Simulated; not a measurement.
# Ligand exchange: B(CH3)2F + C2H3F3O → B(CH3)2(OH) + C2H2F4

Species: B(CH3)2F, singlet; C2H3F3O (2,2,2-trifluoroethanol) `OCC(F)(F)F`, singlet; B(CH3)2(OH), singlet; C2H2F4 (norflurane) `FCC(F)(F)F`, singlet. The partners trade F for OH: B–F and C–OH bonds give way to B–OH and C–F.

Shapes, held fixed at every level: PBE0-D4/def2-TZVP. Flexible molecules stand in one conformer, not always the lowest. Programs: an electronic-structure code. The zero-point and thermal change to 298 K, harmonic and unscaled (PBE0-D4/def2-TZVP), is +0.8 kJ/mol.

```csv
level,kind,ΔH(298 K) (kJ/mol),less CCSD(T)/CBS estimate,core time (sum over the molecules)
SPW92/def2-TZVPP,LDA,+21.5,-1.6,15 s
PBE-D4/def2-TZVPP,GGA,+20.3,-2.8,21 s
B3LYP-D4/def2-TZVPP,global hybrid,+21.6,-1.5,34 s
r2SCAN0-D4/def2-TZVPP,global hybrid,+24.0,+0.9,36 s
wB97X-V/def2-TZVPP,range-separated hybrid,+23.2,+0.1,61 s
MP2/def2-SVP,perturbation theory,+23.5,+0.4,–
CCSD(T)/def2-SVP,coupled cluster or CI,+22.0,-1.1,47 s
CCSD(T)/CBS estimate,coupled cluster or CI,+23.1,0.0,21 min
```

The highest level, CCSD(T)/CBS estimate, gives ΔH(298 K) = +23.1 kJ/mol; the levels span +20.3 to +24.0. The column of differences is taken from that level and isn't an error. No measured value is set beside it here. The CBS estimate extrapolates MP2 from def2-TZVPP and def2-QZVPP and adds CCSD(T) − MP2 in the triple-zeta set, cores frozen. Core time is wall time times threads, on shared x86 and Arm servers, and rough.

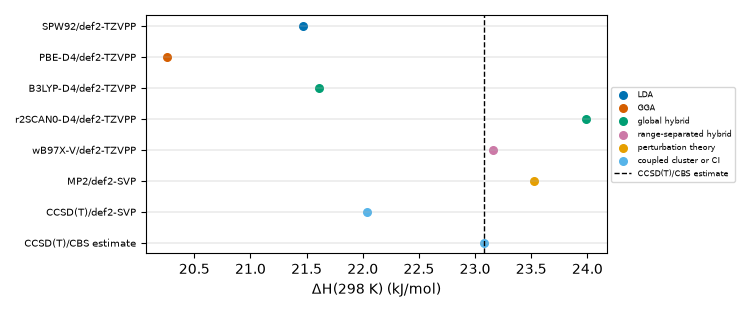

The values of the table, level by level.

Cost: 28 of the runs behind this (inputs of 8 to 11 atoms) took 0.65 s to 3.3 min of wall time each (median 2.7 s), on 2 to 4 threads of AMD EPYC 9R45 or Arm Neoverse V2 (where recorded). Of these: PBE-D4/def2-TZVPP single point (4 runs), 0.75 to 3.5 s each; PBE0-D4/def2-TZVP vibrational analysis (4 runs), 39 s to 3.3 min each. This isn't a like-for-like benchmark. Some hosts were shared with other jobs. The program was a development build.
